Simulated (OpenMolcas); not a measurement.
# Single-point calculation of BeH$_{2}$

System: BeH$_{2}$.
Method: CASSCF/6-31G* (OpenMolcas 26.06).

A bond length was changed on purpose from its optimised value.

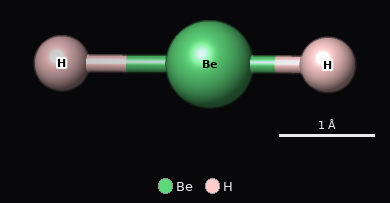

**Figure 1.** The structure (ball-and-stick view, seen at a tilt). Sticks mark near contacts.

**Input file**
```
&gateway
baslib=$CurrDir
coord
3
angstrom
Be      -0.005807      -0.006412       0.319732
H       -0.023147      -0.028702       1.598882
H        0.019030       0.023250      -1.279100
basis=6-31Gs
group=NoSym
&seward
&rasscf
fileorb=$CurrDir/step1.ScfOrb
spin=1
nactel=2 0 0
inactive=2
ras2=2
orblisting=Nothing
```

Machine: 1 thread of Arm Neoverse V1, 24 GiB of memory available, shared host.

Run as:
```bash
export MOLCAS_MEM=1860
pymolcas step2.inp > step2.log
```

**Log**
```
--- Start Module: gateway ---

                                              &GATEWAY

                       available to each process: 1.9 GB of memory, 1 thread

 Basis Set     1 Label: BE.6-31GS
 Basis set is read from library:.
 basistype.tbl is not found

 Basis Set     2 Label: H.6-31GS
 Basis set is read from library:.
 basistype.tbl is not found

++    Symmetry information:
      ---------------------

                    Character Table for C1

                             E
                    a        1  x, y, xy, Rz, z, xz, Ry, yz, Rx, I
--

++    Basis set information:
      ----------------------

      Basis set label: BE.6-31GS.........

      Electronic valence basis set:
      ------------------
      Associated Effective Charge   4.000000 au
      Associated Actual Charge      4.000000 au
      Nuclear Model: Point charge

      Shell  nPrim  nBasis  Cartesian Spherical Contaminant
         s      10       3        X
         p       4       2        X
         d       1       1                 X

      Basis set label: H.6-31GS.........

      Electronic valence basis set:
      ------------------
      Associated Effective Charge   1.000000 au
      Associated Actual Charge      1.000000 au
      Nuclear Model: Point charge

      Shell  nPrim  nBasis  Cartesian Spherical Contaminant
         s       4       2        X
--

++    Molecular structure info:
      -------------------------

                    ************************************************
                    **** Cartesian Coordinates / bohr, angstrom ****
                    ************************************************

     Center  Label                x              y              z                     x              y              z
        1      BE1             -0.010974      -0.012117       0.604206             -0.005807      -0.006412       0.319732
        2      H2              -0.043741      -0.054239       3.021449             -0.023147      -0.028702       1.598882
        3      H3               0.035961       0.043936      -2.417149              0.019030       0.023250      -1.279100

                    ***************************************
                    *    InterNuclear Distances / bohr    *
                    ***************************************

               1 BE1           2 H2            3 H3
    1 BE1      0.000000
    2 H2       2.417832        0.000000
    3 H3       3.022239        5.440068        0.000000

                    *******************************************
                    *    InterNuclear Distances / angstrom    *
                    *******************************************

               1 BE1           2 H2            3 H3
    1 BE1      0.000000
    2 H2       1.279462        0.000000
    3 H3       1.599300        2.878760        0.000000
--

            Nuclear Potential Energy              3.16171784 au

--- Stop Module: gateway /rc=_RC_ALL_IS_WELL_ ---

--- Start Module: seward ---

                                              &SEWARD

                       available to each process: 1.9 GB of memory, 1 thread

               SEWARD will generate:
                  Multipole Moment integrals up to order  2
                  Kinetic Energy integrals
                  Nuclear Attraction integrals (point charge)
                  One-Electron Hamiltonian integrals
                  Velocity integrals
                  Orbital angular momentum around ( -0.0097  -0.0108   0.5490 )
                  Velocity quadrupole around ( -0.0097  -0.0108   0.5490 )
                  Two-Electron Repulsion integrals

                   Integrals are discarded if absolute value <: 1.00E-14
                   Integral cutoff threshold is set to       <: 1.00E-16

            Nuclear Potential Energy              3.16171784 au

      Basis set specifications :
      Symmetry species         a
      Basis functions           18

--- Stop Module: seward /rc=_RC_ALL_IS_WELL_ ---

--- Start Module: rasscf ---

                                              &RASSCF

                       available to each process: 1.9 GB of memory, 1 thread

      Header of the ONEINT file:
      --------------------------

      OrdInt status: non-squared

      Cartesian coordinates in angstrom:
      -----------------------------------------------------
      No.  Label        X            Y            Z
      -----------------------------------------------------
       1   BE1       -0.00580700  -0.00641200   0.31973200
       2   H2        -0.02314700  -0.02870200   1.59888200
       3   H3         0.01903000   0.02325000  -1.27910000
      -----------------------------------------------------
      Nuclear repulsion energy =    3.16171784

++    Wave function specifications:
      -----------------------------

      Number of closed shell electrons           4
      Number of electrons in active shells       2
      Max number of holes in RAS1 space          0
      Max nr of electrons in RAS3 space          0
      Number of inactive orbitals                2
      Number of active orbitals                  2
      Number of secondary orbitals              14
      Spin quantum number                      0.0
      State symmetry                             1
--

++    Orbital specifications:
      -----------------------

      Symmetry species                           1
                                                 a
      Frozen orbitals                            0
      Inactive orbitals                          2
      Active orbitals                            2
      RAS1 orbitals                              0
      RAS2 orbitals                              2
      RAS3 orbitals                              0
      Secondary orbitals                        14
      Deleted orbitals                           0
      Number of basis functions                 18
--

++    CI expansion specifications:
      ----------------------------

      Number of CSFs                             3
      Number of spin combinations                3
      Number of determinants                     4
      Number of root(s) required                 1
      Root chosen for geometry opt.              1
      CI root used                               1

      highest root included in the CI            1
      max. size of the explicit Hamiltonian      3
--

++    Optimization specifications:
      ----------------------------

      RASSCF algorithm: Conventional
      Maximum number of macro iterations       200
      Maximum number of SX iterations          100
      Threshold for RASSCF energy            1.000E-08
      Threshold for max MO rotation          1.000E-01
      Threshold for max BLB element          1.000E-04
      Level shift parameter                  5.000E-01
      Make Quasi-Newton update
--

      The MO-coefficients are taken from the file:
      step1.ScfOrb
      Title: SCF orbitals

      Total molecular charge    0.00

      ************************************************************************************************************************
      *                                            Wave function control section                                             *
      ************************************************************************************************************************

                                         RASSCF iterations: Energy and convergence statistics
                                         ----------------------------------------------------

          iter iter root      energy       change     param      element    value   shift minimum  type update hh:mm:ss
 Nr of preliminary CI iterations:   1
        1   1    6    1   -15.74986901    0.00E+00  -4.18E-01*   4  14 1  7.44E-04*  0.00   0.00    SX    NO    0:00:00
        2   1    6    1   -15.75148116   -1.61E-03*  1.77E-01*   3  16 1 -2.70E-03*  0.00   0.00    SX    NO    0:00:00
        3   1    7    1   -15.75194354   -4.62E-04* -6.24E-02    3  16 1 -1.24E-03*  0.00   0.00    SX    NO    0:00:00
        4   1    7    1   -15.75202115   -7.76E-05* -3.04E-02    3   8 1  5.24E-04*  0.00   0.00    SX    NO    0:00:00
        5   1    7    1   -15.75206273   -4.16E-05* -2.79E-01*   3  14 1  3.79E-04*  0.00   2.50    QN   YES    0:00:00
        6   1    8    1   -15.75213333   -7.06E-05* -1.05E-01*   3   8 1 -3.34E-03*  0.00   0.64    QN   YES    0:00:00
        7   1    8    1   -15.75212711    6.22E-06* -4.56E-02    3   8 1 -1.63E-03*  0.00   0.40    SX   YES    0:00:00
        8   1    8    1   -15.75233297   -2.06E-04* -5.56E-02    1   4 1 -1.20E-03*  0.00   2.50    LS   YES    0:00:00
        9   1    9    1   -15.75266175   -3.29E-04* -6.51E-02    3  17 1  1.43E-03*  0.00   2.50    LS   YES    0:00:00
       10   1   10    1   -15.75316850   -5.07E-04* -1.87E-01*   3  17 1  3.06E-03*  0.00   2.50    QN   YES    0:00:00
       11   1    8    1   -15.75250650    6.62E-04* -1.12E-01*   3  17 1  3.98E-03*  0.00  -0.25    LS   YES    0:00:00
       12   1    8    1   -15.75299157   -4.85E-04*  9.79E-02    3  17 1  3.46E-03*  0.00   2.02    QN   YES    0:00:00
       13   1   10    1   -15.75389066   -8.99E-04*  2.55E-01*   3  17 1  3.41E-03*  0.00   2.50    QN   YES    0:00:00
       14   1   13    1   -15.75467635   -7.86E-04* -9.86E-02    3  14 1 -5.52E-03*  0.00   0.73    QN   YES    0:00:00
       15   1    8    1   -15.75547884   -8.02E-04* -1.26E-01*   3   6 1 -4.97E-03*  0.00   2.29    SX   YES    0:00:00
       16   1   13    1   -15.75828220   -2.80E-03* -1.20E-01*   3  17 1  6.65E-03*  0.00   2.50    LS   YES    0:00:00
       17   1   11    1   -15.76124602   -2.96E-03* -3.02E-01*   3  17 1  8.62E-03*  0.00   2.50    QN   YES    0:00:00
       18   1   11    1   -15.76497006   -3.72E-03* -4.78E-02    3   6 1  1.07E-02*  0.02   0.84    QN   YES    0:00:00
       19   1    9    1   -15.76546955   -4.99E-04* -3.72E-02    3  17 1  8.52E-03*  0.02   1.33    QN   YES    0:00:00
       20   1    9    1   -15.76571394   -2.44E-04*  5.86E-02    3  17 1  9.59E-03*  0.02   1.52    QN   YES    0:00:00
       21   1    9    1   -15.76601906   -3.05E-04* -2.44E-02    3  17 1  9.85E-03*  0.03   0.93    QN   YES    0:00:00
       22   1    9    1   -15.76621591   -1.97E-04*  3.85E-02    3  17 1  7.25E-03*  0.03   2.08    SX   YES    0:00:00
       23   1    9    1   -15.76666685   -4.51E-04*  2.64E-02    2   4 1 -2.56E-03*  0.03   1.75    LS   YES    0:00:00
       24   1    9    1   -15.76677021   -1.03E-04*  1.13E-02    3  11 1  1.98E-03*  0.03   1.11    QN   YES    0:00:00
       25   1    9    1   -15.76679746   -2.72E-05*  4.82E-03    3  17 1 -9.55E-04*  0.03   1.33    QN   YES    0:00:00
       26   1    8    1   -15.76680204   -4.59E-06*  1.99E-03    3  17 1 -3.37E-04*  0.03   1.27    QN   YES    0:00:00
       27   1    8    1   -15.76680283   -7.90E-07*  1.21E-03    2   6 1 -1.30E-04*  0.03   1.51    QN   YES    0:00:00
       28   1    7    1   -15.76680310   -2.66E-07* -3.93E-04    2   6 1 -6.08E-05   0.03   1.32    QN   YES    0:00:00
       29   1    6    1   -15.76680315   -4.92E-08*  1.81E-04    3  17 1  2.35E-05   0.03   1.29    QN   YES    0:00:00
       30   1    6    1   -15.76680315   -6.44E-09   4.88E-05    2   4 1 -7.28E-06   0.03   1.19    QN   YES    0:00:00
      Convergence after 30 iterations
       31   1    6    1   -15.76680315   -4.69E-10   4.88E-05    2  11 1  2.46E-06   0.03   1.19    QN   YES    0:00:00

      ************************************************************************************************************************
                                                      Wave function printout:
                       occupation of active orbitals, and spin coupling of open shells (u,d: Spin up or down)
      ************************************************************************************************************************

      Note: transformation to natural orbitals
      has been made, which may change the order of the CSFs.

      printout of CI-coefficients larger than  0.05 for root  1
      energy=     -15.766803
      conf/sym  11     Coeff  Weight
             1  20   0.99170 0.98347
             3  02  -0.12858 0.01653

      Natural orbitals and occupation numbers for root  1
      sym 1:   1.966933   0.033067

      ************************************************************************************************************************
      *                                                    Final results                                                     *
      ************************************************************************************************************************

++    Final optimization conditions:
      ------------------------------

      Average CI energy                             -15.76680315
      RASSCF energy for state  1                    -15.76680315
      Super-CI energy                                -0.00000000
      RASSCF energy change                           -0.00000000
      Max change in MO coefficients              -1.201E-04
      Max non-diagonal density matrix element     4.882E-05
      Maximum BLB matrix element                  2.456E-06
      (orbital pair   2,  11 in symmetry   1)
      Norm of electronic gradient            5.827E-06
--

      Final state energy(ies):
      ------------------------

::    RASSCF root number  1 Total energy:    -15.76680315
      Von Neumann Entropy (Root   1) =  0.12151

      Mulliken population analysis for root number:  1
      -----------------------------------------------

++    Molecular charges:
      ------------------

      Mulliken charges per centre
      ---------------------------

                BE1     H2      H3
      Total    3.8043  1.0719  1.1238

      N-E      0.1957 -0.0719 -0.1238

      Total electronic charge=    6.000000

      Total            charge=   -0.000000
--

      Expectation values of various properties for root number:  1
      -----------------------------------------------------------

++    Molecular properties:
      ---------------------

      Charge (e):
                      =   -0.0000
      Dipole Moment (debye):
      Origin of the operator (angstrom)=   -0.0051   -0.0057    0.2905
                   X= -1.0795E-02               Y= -1.0303E-02               Z=  4.2814E-01           Total=  4.2840E-01
      Quadrupole Moment (debye*angstrom):
      Origin of the operator (angstrom)=   -0.0051   -0.0057    0.2905
                  XX= -6.6828E+00              XY= -1.4506E-03              XZ=  8.0663E-02              YY= -6.6835E+00
                  YZ=  9.9744E-02              ZZ= -1.2226E+01
      In traceless form (debye*angstrom)
                  XX=  2.7717E+00              XY= -2.1759E-03              XZ=  1.2099E-01              YY=  2.7707E+00
                  YZ=  1.4962E-01              ZZ= -5.5424E+00
--

      Average orbitals are written to the RASORB file
      Natural orbitals for root   1 are written to the RASORB.1 file
      Spin density orbitals for root   1 are written to the SPDORB.1 file

--- Stop Module: rasscf /rc=_RC_ALL_IS_WELL_ ---
--- Module rasscf spent 1 second ---

.##################.
.# Happy landing! #.
.##################.

    Timing: Wall=1.86 User=1.43 System=0.43
```

**Summary**

| quantity | value |
| --- | --- |
| outcome | converged |
| total energy | −15.766803 hartree |
| CASSCF energy | −15.766803 hartree |
| basis functions | 18 |
| wall time | 2.1 s |
| peak memory | 0.37 GiB |

The record of the run, not the program, notes: an active orbital turned away from the chosen space.
